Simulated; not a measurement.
**HgF$_{2}$: 6 runs along one coordinate**

System: HgF$_{2}$ (3 atoms in the cell).
Method: DFT PBE, scalar-relativistic, plane waves, PAW, no spin polarisation.

The 6 runs differ only in the geometry, by an even scaling of the cell at fixed fractional positions. The structure was made by a generator, so it may or may not be a known phase.

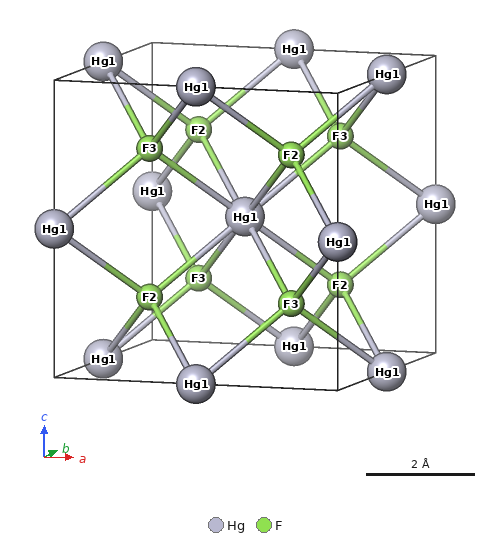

Figure 1. The structure of run 4 (ball-and-stick view of the cell 4 times as large as that of the calculation, set on its symmetry axes, seen slightly off an axis; atoms are numbered from 1 in the order of the input). An atom can appear more than once, as a periodic image.

## Input of run 4
```yaml
crystal:
  lattice:
    - [0.0, 2.7937490182, 2.7937490182]
    - [2.7937490182, 0.0, 2.7937490182]
    - [2.7937490182, 2.7937490182, 0.0]
  atoms:
    - { symbol: Hg, position: [0.5, 0.5, 0.5] }
    - { symbol: F, position: [0.25, 0.25, 0.25] }
    - { symbol: F, position: [0.75, 0.75, 0.75] }
basis:
  ecutwfc: 420
kpoints:
  mp_grid: { grid: [8, 8, 8] }
hamiltonian:
  xc: pbe
scf:
  occupations: { method: gaussian, width: 0.02 }
output:
  forces: true
  stress: true
  eigenvalues: true
```

Command:
```bash
dft run input.yaml --threads 1 --pin off --max-ram 2560MiB --backend cpu --events-out ev --progress --plain --runs-dir out
```

Lattice vectors (Å) and fractional positions of run 4:
```
   0.000000    2.793749    2.793749
   2.793749    0.000000    2.793749
   2.793749    2.793749    0.000000
Hg  0.500000  0.500000  0.500000
F   0.250000  0.250000  0.250000
F   0.750000  0.750000  0.750000
```

Run 3 differs from it as follows:
```diff
-    - [0.0, 2.7937490182, 2.7937490182]
-    - [2.7937490182, 0.0, 2.7937490182]
-    - [2.7937490182, 2.7937490182, 0.0]
+    - [0.0, 2.7646453494, 2.7646453494]
+    - [2.7646453494, 0.0, 2.7646453494]
+    - [2.7646453494, 2.7646453494, 0.0]
```

## Results, with one run withheld

```tsv
run	volume per atom (Å³)	free energy per atom, from the lowest run given (meV)	pressure (GPa)	gap on the mesh (eV)
1	13.188	71.06	15.09	0.94
2	13.638	35.75	10.24	0.94
3	14.087	?	?	?
4	14.537	0.32	2.81	0.94
5	15.436	0.00	−2.37	0.92
6	16.485	29.80	−6.44	0.80
```

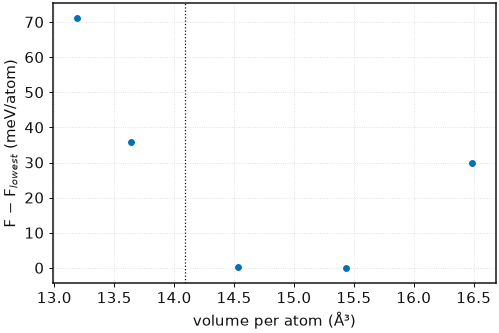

Figure 2. Free energy per atom of the runs given; the dotted line marks run 3.

What should run 3 give?

A cubic polynomial in V^(−2/3) (the Birch–Murnaghan form), fitted to the 5 runs given, misses them by at most 0.04 meV per atom. With x = V^(−2/3) − 0.16758 Å⁻², it reads F = −0.30441 + 2069.2 x + 3.4294e+05 x² + 9.9684e+05 x³ (meV per atom). At run 3 it gives 12.87 meV per atom, and the run itself gives 12.83. The slope of the fit gives a pressure −dF/dV of 6.19 GPa there, and the run prints 6.19 GPa. The fit has its minimum at 14.985 Å³ per atom, where V d²F/dV² gives 85.9 GPa: the bulk modulus at this level, since symmetry fixes the shape and the positions. The gap on the mesh lies between 0.80 eV (run 6) and 0.94 eV (run 3); run 3 has 0.94 eV. These are gaps of this functional on this mesh, which can miss the band edges; they aren't the measured gap.

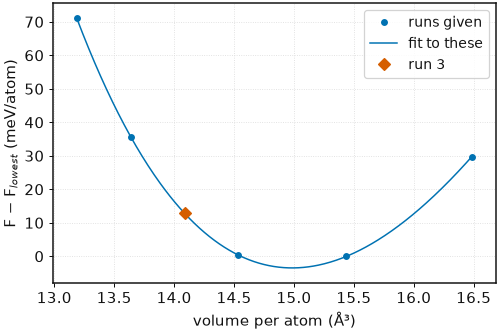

Figure 3. The fit and the withheld run.

## Output, shortened to warnings, some set-up lines, iterations and results (run 3)
```
Basis set: ecut = 420 eV, 869 PW (Γ), exchange–correlation on 54×54×54 points (8 copies of the dense FFT grid, shifted against one another)
Symmetry: 48 space group operations
k-points: 29 of 512
Initial density: superposition of atomic densities (neutral atoms: chi_scale 0, normalization atom), corrected by the library's trained network
[...]
SCF iter   1: F=—  HF=-15428.762224 eV  |F-HF|=—  |Δ(HF+E_count)|=         —  Δρ=7.97e-4  dr2=9.39e-5  ethr=1.77e-3  ⟨swp⟩=5.1  Hψ=2570  notcnv=0
SCF iter   2: F=—  HF=-15428.764138 eV  |F-HF|=—  |Δ(HF+E_count)|=   1.91e-3  Δρ=6.23e-4  dr2=8.57e-5  ethr=2.76e-7  ⟨swp⟩=3.0  Hψ=1583  notcnv=0
SCF iter   3: F=—  HF=-15428.764173 eV  |F-HF|=—  |Δ(HF+E_count)|=   3.53e-5  Δρ=2.41e-4  dr2=3.53e-6  ethr=2.52e-7  ⟨swp⟩=2.1  Hψ=871  notcnv=0
SCF iter   4: F=—  HF=-15428.764253 eV  |F-HF|=—  |Δ(HF+E_count)|=   7.96e-5  Δρ=6.27e-5  dr2=7.22e-7  ethr=1.04e-8  ⟨swp⟩=2.0  Hψ=986  notcnv=0
SCF iter   5: F=-15428.764256 eV  HF=-15428.764256 eV  |F-HF|=3.29e-8  |Δ(HF+E_count)|=   3.05e-6  Δρ=1.30e-5  dr2=5.47e-8  ethr=2.12e-9  ⟨swp⟩=2.0  Hψ=932  notcnv=0
SCF iter   6: F=-15428.764256 eV  HF=-15428.764256 eV  |F-HF|=8.69e-9  |Δ(HF+E_count)|=  7.28e-11  Δρ=5.22e-6  dr2=9.83e-9  ethr=1.61e-10  ⟨swp⟩=2.0  Hψ=2177  notcnv=0
SCF 1 converged in 6 iterations: F = -15428.764256 eV  dr2 = 9.83e-9
SCF converged after 6 iterations
Free energy (F): -15428.764256 eV
Harris-Foulkes:  -15428.764256 eV  (|F-HF|=8.69e-9)
Internal energy: -15428.764256 eV  (E = F + TS)
E sigma→0 (E₀):  -15428.764256 eV
Fermi energy:    7.551277 eV
--- Per-component energies (eV) ---
  E_band       = -481.736119
  E_kinetic    = 1013.603728
  E_local      = -3809.487382  (includes V_loc(G=0)·N_el)
  E_nonlocal   = 224.700115
  E_hartree    = 1562.277968
  E_xc         = -377.161732
  E_vxc        = -463.103542  (∫ρ·V_xc dr)
  E_paw        = -10345.790375  (= ΣΔE_a)
  E_vpaw       = -572.009339  (= ΣTr[D̂ρ^β])
  E_aug_tail   = 0.005133  (compensation charges beyond the density's cutoff)
  E_ewald      = -3696.911711
  E_smearing   = -0.000000  (= −TS)
  E_closure    = 0.000000  (closes the sum)
  Σ components = -15428.764256   (vs F -15428.764256, Δ=0.00e0)
--- Forces (eV/Å), atoms counted from 1 ---
  atom   1  Hg     0.00000000    -0.00000000     0.00000000
  atom   2  F     -0.00000000     0.00000000    -0.00000000
  atom   3  F     -0.00000000    -0.00000000     0.00000000
  max |Σ_I F_I| component: 6.94e-18 eV/Å
--- Stress (GPa, compression-positive) ---
        6.189074      -0.000000       0.000000
        0.000000       6.189074      -0.000000
        0.000000      -0.000000       6.189074
  P = ⅓ Tr σ = 6.1891 GPa (61.891 kbar)
```

Notes: Spin–orbit coupling is left out, which matters for Hg.

Timing: 6 timed runs behind this (PBE single point; inputs of 3 atoms) needed 1.4 to 2.8 s of wall time each (median 1.9 s), on one thread of Intel Xeon at 2.7 GHz. The hosts were shared, and the program was a development build.
